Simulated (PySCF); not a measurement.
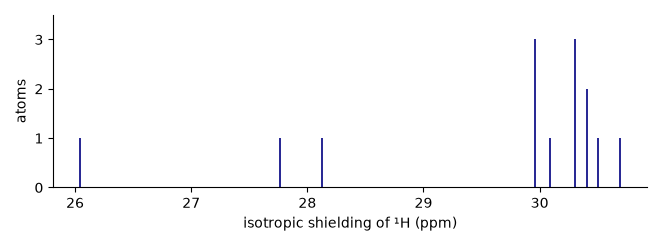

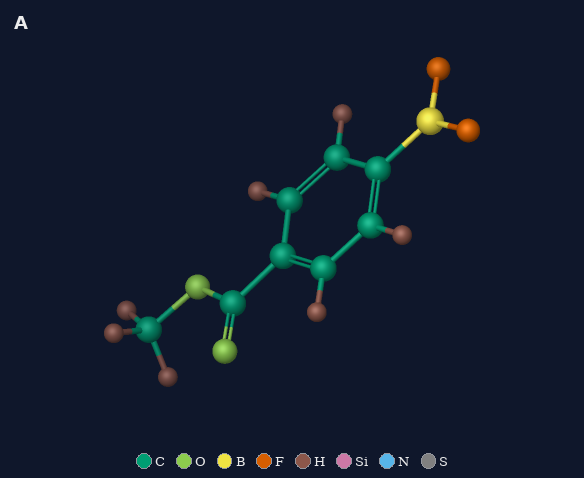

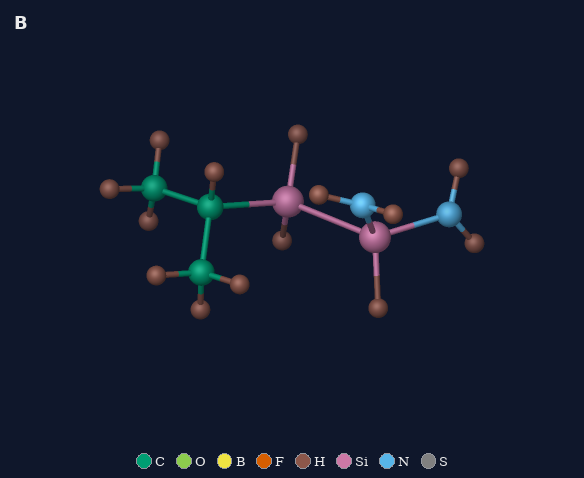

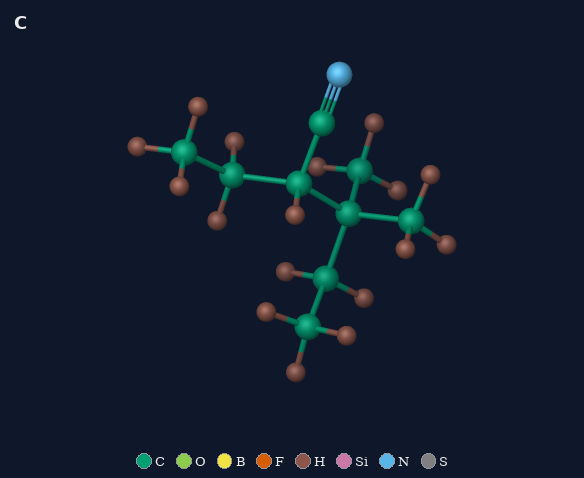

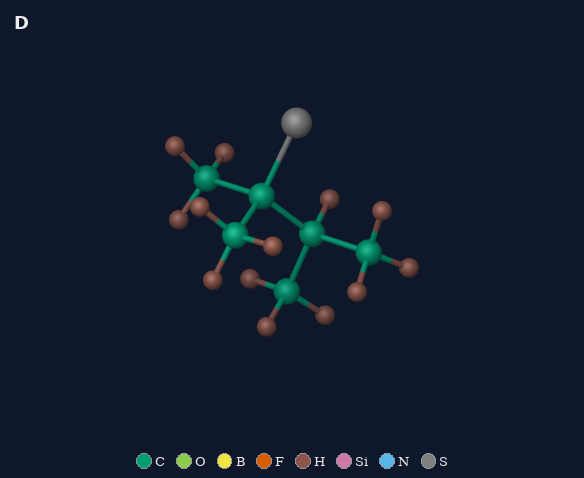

The sticks are computed shieldings of one of the molecules, for one fixed geometry (PBE0-D3(BJ)/def2-SVP) with near-equal lines merged to their mean. Low shielding means a high chemical shift. Method: GIAO PBE0/pcSseg-1 NMR shielding, non-relativistic, IEF-PCM water (PySCF 2.14.0).

Which molecule gives this pattern?

Answer. B, `CC(C)[SiH2][SiH](N)N`. Its 14 H atoms give lines at 26.04, 27.76, 28.12, 29.96 (3 atoms), 30.09, 30.31 (3 atoms), 30.40 (2 atoms), 30.50, 30.69 ppm.

Cost: 4 timed runs behind this (PBE0/pcSseg-1 NMR shielding; inputs of 20 to 27 atoms) took 29 to 66 s of wall time each, on one thread (processor not recorded).
